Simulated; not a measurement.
# Run report: AlN, single-point calculation

System: AlN (slab, 4 atoms in the cell).
Method: DFT, PBE, dispersion d3bj, plane waves, PAW, PAW set soft_1, no spin polarisation.

Some settings of this run were made unusual or wrong on purpose. Figures and captions count atoms from 1; the log counts them from 0 in places.

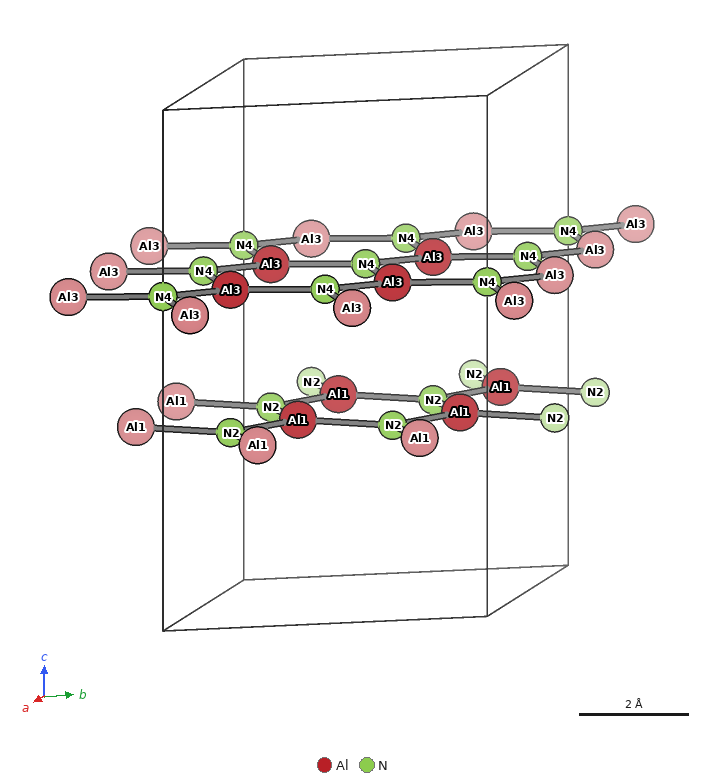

**Figure 1.** The structure (ball-and-stick view of the 2 × 2 repeat of the cell, with the vacuum cut short, seen slightly off an axis; neighbours outside the cell are drawn fainter; atoms are numbered from 1 in the order of the input). An atom can appear more than once, as a periodic image. Near neighbours in the periodic cell (some may lie outside the picture): Al has 3 N at 1.80 Å; N has 3 Al at 1.80 Å.

**Input**
```yaml
crystal:
  lattice:
    - [3.121085046, 0.0, 0.0]
    - [-1.560542523, 2.7029389372, 0.0]
    - [0.0, 0.0, 17.5]
  atoms:
    - { symbol: Al, position: [0.3333333333, 0.6666666667, 0.2591825261] }
    - { symbol: "N", position: [0.6666666667, 0.3333333333, 0.2571428571] }
    - { symbol: Al, position: [0.6666666667, 1.3333333333, 0.4099744124] }
    - { symbol: "N", position: [1.0, 1.0, 0.4144169818] }
basis:
  ecutwfc: 420
kpoints:
  mp_grid: { grid: [9, 8, 2] }
hamiltonian:
  xc: pbe
  pseudopotentials: { kind: paw, paw: { folder: soft_1 } }
  dispersion: d3bj
scf:
  occupations: { method: gaussian, width: 0.05 }
  max_iter: 75
output:
  forces: true
  eigenvalues: true
efield:
  axis: 3
  dipole_correction: true
  ramp_width: 0.04
```

Launch command:
```bash
dft run input.yaml --threads 1 --pin off --max-ram 3072MiB --backend cpu --events-out ev --progress --plain --runs-dir out
```

**What the program printed**
```
Warning: crystal.symmetry: narrowed to the stabiliser of the k-point mesh — unitary ops 6 → 1; excluded 5 operations that carry a point of the 9×8×2 mesh (shift [0, 0, 0]) off the mesh (the run samples exactly the mesh kpoints.mp_grid names, as under crystal.symmetry.detect: false, and its converged state has the mesh's symmetry, not the crystal's; ε∞, the Born charges and the force constants of a linear response (`dielectric:` by the response, `phonons.method: dfpt`) are averaged over those of the crystal's operations that the state keeps within a tolerance, where `mesh_tensors`, `unaveraged_element` or `gamma_mean_max_change_ev_ang2` stands beside them; a row that `dielectric.field_direction` solves alone is averaged likewise, with nothing beside; a Γ-centred mesh of equal divisions is mapped onto itself by every operation and keeps the whole group, as does a half-shifted one under kpoints.further_shifts: images)
Engine: dft, aarch64-unknown-linux-gnu
Pseudopotentials: kind: paw
Pseudopotential: Al, paw, valence charge 3, recommended cutoff 420 eV (normal), [file]
Pseudopotential: N, paw, valence charge 5, recommended cutoff 420 eV (normal), [file]
Functional definition: PBE
  parameter kappa = 0.804
  parameter beta = 0.06672455060314922
  exchange = pbe_x(kappa = kappa, mu = beta*pi^2/3)
  correlation = pbe_c(beta = beta)
Crystal: 4 atoms, lattice volume = 147.632 Å³
Basis set: ecut = 420 eV, 2855 PW (Γ), exchange–correlation on 48×48×240 points (8 copies of the dense FFT grid, shifted against one another)
Bands: 12, of which v1, the nominal top of the filled ones, is band 8 counted from 1 (7 counted from 0)
Symmetry: 1 space group operations
k-points: 74 of 144 (time reversal used)
Non-local potential: Al, projectors of the file, l = 0: 2, l = 1: 2, l = 2: 1
Non-local potential: N, projectors of the file, l = 0: 2, l = 1: 2, l = 2: 1
PAW form: soft (Blöchl's): semilocal exchange-correlation on the pseudo side does not see the compensation charge
PAW one-centre angular grid: Al, 110 points (default); XC on 64 Gauss nodes
PAW one-centre angular grid: N, 110 points (default); XC on 64 Gauss nodes
Initial density: superposition of atomic densities (neutral atoms: chi_scale 0, normalization atom)
Initial wavefunctions: pseudopotential atomic-orbital guess
Functional: x = pbe(κ = 0.804, μ = 0.2195149727645171), c = pbe(β = 0.06672455060314922)
SCF iter   1: F=—  HF=-1853.848768 eV  |F-HF|=—  |Δ(HF+E_count)|=         —  Δρ=1.06e-1  dr2=2.19e1  ethr=3.10e-3  p=-0.000 e·Å  D=-2.99e-6 V/Å  ΔV_dip=0.00 eV  dr2_dipole=1.84e-2  V_vac-E_F(+/−)=9.46/9.46 eV  ⟨swp⟩=8.0  Hψ=7279  notcnv=0
efield: sawtooth ramp at fractional position 0.8158 (placed from the atoms, in the widest stretch of the axis that holds none; the zero of the levels goes with the place), width 0.0400; the density the first Hamiltonian is built on has a dipole p = -0.000 e·Å; the dipole correction subtracts the counter field D = -2.99e-6 V/Å, which shifts the + side's vacuum level by +0.00 eV against the − side's; the planar-averaged density in the ramp window peaks in size at 3.0e-6 e/Å³
preconditioner: auto → none  [insulator: Δε(μ)=5.274 eV  Ē_g=13.801 eV  σ=0.050 eV  W_gap=1.00  n_scr=10 (ndim 8)  ℏωp=12.2 eV  f_vac=0.565  D(μ)=0.00/eV (n_scr^D=0)  ε∞_Penn≈1.8]
SCF iter   2: F=—  HF=-1848.664850 eV  |F-HF|=—  |Δ(HF+E_count)|=    5.18e0  Δρ=6.82e-2  dr2=5.22e0  ethr=3.10e-3  p=-0.087 e·Å  D=-1.06e-1 V/Å  ΔV_dip=1.86 eV  dr2_dipole=7.74e-2  V_vac-E_F(+/−)=4.38/2.53 eV  ⟨swp⟩=4.7  Hψ=3769  notcnv=0
SCF iter   3: F=—  HF=-1847.320155 eV  |F-HF|=—  |Δ(HF+E_count)|=    1.34e0  Δρ=1.67e-2  dr2=4.19e-1  ethr=3.10e-3  p=0.022 e·Å  D=2.68e-2 V/Å  ΔV_dip=-0.47 eV  dr2_dipole=5.85e-2  V_vac-E_F(+/−)=4.68/5.15 eV  ⟨swp⟩=3.8  Hψ=2777  notcnv=0
SCF iter   4: F=—  HF=-1847.351763 eV  |F-HF|=—  |Δ(HF+E_count)|=   3.16e-2  Δρ=1.09e-2  dr2=5.74e-1  ethr=2.62e-3  p=-0.145 e·Å  D=-1.78e-1 V/Å  ΔV_dip=3.12 eV  dr2_dipole=1.81e-1  V_vac-E_F(+/−)=5.63/2.51 eV  ⟨swp⟩=3.7  Hψ=2327  notcnv=0
SCF iter   5: F=—  HF=-1847.224177 eV  |F-HF|=—  |Δ(HF+E_count)|=   1.28e-1  Δρ=1.97e-3  dr2=2.77e-2  ethr=2.62e-3  p=-0.056 e·Å  D=-6.92e-2 V/Å  ΔV_dip=1.21 eV  dr2_dipole=2.95e-3  V_vac-E_F(+/−)=4.36/3.14 eV  ⟨swp⟩=2.6  Hψ=1822  notcnv=0
SCF iter   6: F=—  HF=-1847.218322 eV  |F-HF|=—  |Δ(HF+E_count)|=   5.85e-3  Δρ=1.14e-3  dr2=5.39e-3  ethr=1.73e-4  p=-0.048 e·Å  D=-5.89e-2 V/Å  ΔV_dip=1.03 eV  dr2_dipole=5.22e-4  V_vac-E_F(+/−)=4.40/3.37 eV  ⟨swp⟩=2.5  Hψ=1860  notcnv=0
SCF iter   7: F=—  HF=-1847.216971 eV  |F-HF|=—  |Δ(HF+E_count)|=   1.35e-3  Δρ=5.18e-4  dr2=1.01e-3  ethr=3.37e-5  p=-0.041 e·Å  D=-5.03e-2 V/Å  ΔV_dip=0.88 eV  dr2_dipole=6.04e-5  V_vac-E_F(+/−)=4.51/3.63 eV  ⟨swp⟩=3.4  Hψ=1814  notcnv=0
SCF iter   8: F=—  HF=-1847.216787 eV  |F-HF|=—  |Δ(HF+E_count)|=   1.84e-4  Δρ=2.33e-4  dr2=1.72e-4  ethr=6.33e-6  p=-0.041 e·Å  D=-5.04e-2 V/Å  ΔV_dip=0.88 eV  dr2_dipole=3.71e-5  V_vac-E_F(+/−)=4.47/3.59 eV  ⟨swp⟩=2.7  Hψ=1333  notcnv=0
SCF iter   9: F=—  HF=-1847.216754 eV  |F-HF|=—  |Δ(HF+E_count)|=   3.35e-5  Δρ=7.67e-5  dr2=4.02e-5  ethr=1.07e-6  p=-0.043 e·Å  D=-5.21e-2 V/Å  ΔV_dip=0.91 eV  dr2_dipole=4.69e-6  V_vac-E_F(+/−)=4.48/3.56 eV  ⟨swp⟩=2.4  Hψ=1355  notcnv=0
SCF iter  10: F=—  HF=-1847.216674 eV  |F-HF|=—  |Δ(HF+E_count)|=   8.01e-5  Δρ=1.07e-5  dr2=3.25e-7  ethr=2.51e-7  p=-0.043 e·Å  D=-5.28e-2 V/Å  ΔV_dip=0.92 eV  dr2_dipole=3.27e-8  V_vac-E_F(+/−)=4.47/3.55 eV  ⟨swp⟩=2.3  Hψ=1192  notcnv=0
SCF iter  11: F=-1847.216674 eV  HF=-1847.216674 eV  |F-HF|=7.28e-9  |Δ(HF+E_count)|=   3.45e-8  Δρ=2.83e-6  dr2=1.24e-8  ethr=6.25e-10  p=-0.043 e·Å  D=-5.29e-2 V/Å  ΔV_dip=0.93 eV  dr2_dipole=4.49e-11  V_vac-E_F(+/−)=4.47/3.54 eV  ⟨swp⟩=9.0  Hψ=6489  notcnv=0
SCF 1 converged in 11 iterations: F = -1847.216674 eV  dr2 = 1.24e-8
  greatest PAW one-centre occupation: 0.794 electrons in one spin orbital (limit 2), on the N atom at site 1 (counted from 0), in its partial waves of l = 0
```

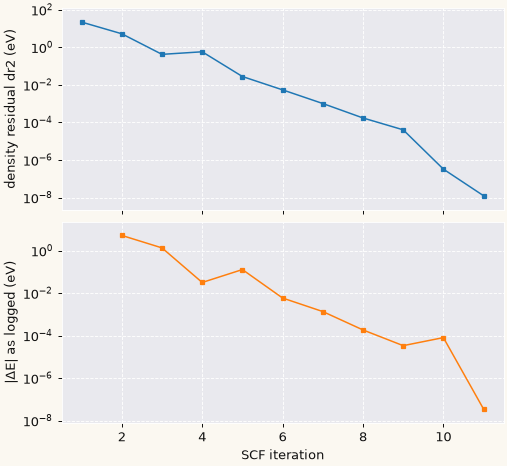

**Figure 2.** Convergence of the self-consistent field: density residual dr2 and size of the energy change against the SCF iteration. The residual falls almost steadily, with no more than small rises.

```
SCF converged after 11 iterations
Free energy (F): -1847.216674 eV
Harris-Foulkes:  -1847.216674 eV  (|F-HF|=7.28e-9)
Internal energy: -1847.216674 eV  (E = F + TS)
E sigma→0 (E₀):  -1847.216674 eV
Fermi energy:    -0.416532 eV
Dipole field:    D = -0.052859 V/Å  (p = -0.043126 e·Å, saw-weighted, corrected)
Work function:   Φ+ = 4.4687 eV   Φ− = 3.5437 eV
Levels:          The Fermi level and band energies are counted from a zero that moves with the ramp; work functions are not
--- Per-component energies (eV) ---
  E_band       = -109.403899
  E_kinetic    = 308.524245
  E_local      = -4571.823385  (includes V_loc(G=0)·N_el)
  E_nonlocal   = 90.309286
  E_hartree    = 2161.318591
  E_xc         = -195.797081
  E_vxc        = -210.709981  (∫ρ·V_xc dr)
  E_paw        = -1195.874252  (= ΣΔE_a)
  E_vpaw       = -48.334838  (= ΣTr[D̂ρ^β])
  E_aug_tail   = 0.001742  (compensation charges beyond the density's cutoff)
  E_efield     = 0.001140  (sawtooth field / dipole correction)
  E_vefield    = -0.004389  (∫n·V_field dr)
  E_ewald      = 1556.748426
  E_disp       = -0.625384  (pairwise vdW)
  E_smearing   = -0.000000  (= −TS)
  E_closure    = 0.000000  (closes the sum)
  Σ components = -1847.216674   (vs F -1847.216674, Δ=0.00e0)
--- Forces (eV/Å), atoms counted from 1 ---
  atom   1  Al     0.00003824    -0.00001765     0.00025040
  atom   2  N     -0.00002615     0.00002162    -0.00011075
  atom   3  Al     0.00005158    -0.00001133    -0.00044763
  atom   4  N     -0.00006433     0.00000704     0.00024946
  max |Σ_I F_I| component: 5.85e-5 eV/Å
--- Band table (eV; the first three rows and the last of 74) ---
  k-point 0: bands = ["-16.3146", "-15.2986", "-5.7035", "-3.1430", "-3.1429", "-2.9199", "-2.4036", "-2.4036", "0.9307", "2.6729", "3.3772", "4.4973"]
  k-point 1: bands = ["-16.3146", "-15.2986", "-5.7035", "-3.1431", "-3.1430", "-2.9201", "-2.4037", "-2.4037", "0.9315", "2.6375", "3.5779", "3.9737"]
  k-point 2: bands = ["-16.1391", "-15.1412", "-5.5127", "-3.9772", "-3.2731", "-3.2058", "-2.6004", "-2.5178", "1.5184", "2.9733", "3.7025", "4.7617"]
  k-point 73: bands = ["-14.9903", "-14.1575", "-6.7984", "-6.0861", "-4.3372", "-3.6763", "-3.3886", "-1.8451", "3.0523", "3.8292", "4.9296", "5.9818"]
```

**Outcome**

- outcome: converged
- electrons treated: 16
- free energy: −1847.2167 eV
- Fermi energy: −0.417 eV
- gap on the k-point mesh: 2.70 eV
- largest force (length of the vector): under 0.001 eV/Å
- hardware: 1 thread of Arm Neoverse V1, 24 GiB of memory available, shared host
- wall time: 19 s
- peak memory: 0.4 GiB

**Remarks**

The input was spoiled on purpose: a mesh that breaks the symmetry (`kpoints.mp_grid.grid`). The run converged; whether the setting changed the result can't be told without a sound run beside it. The program warns: the k-point mesh lowers the symmetry that the run can use.
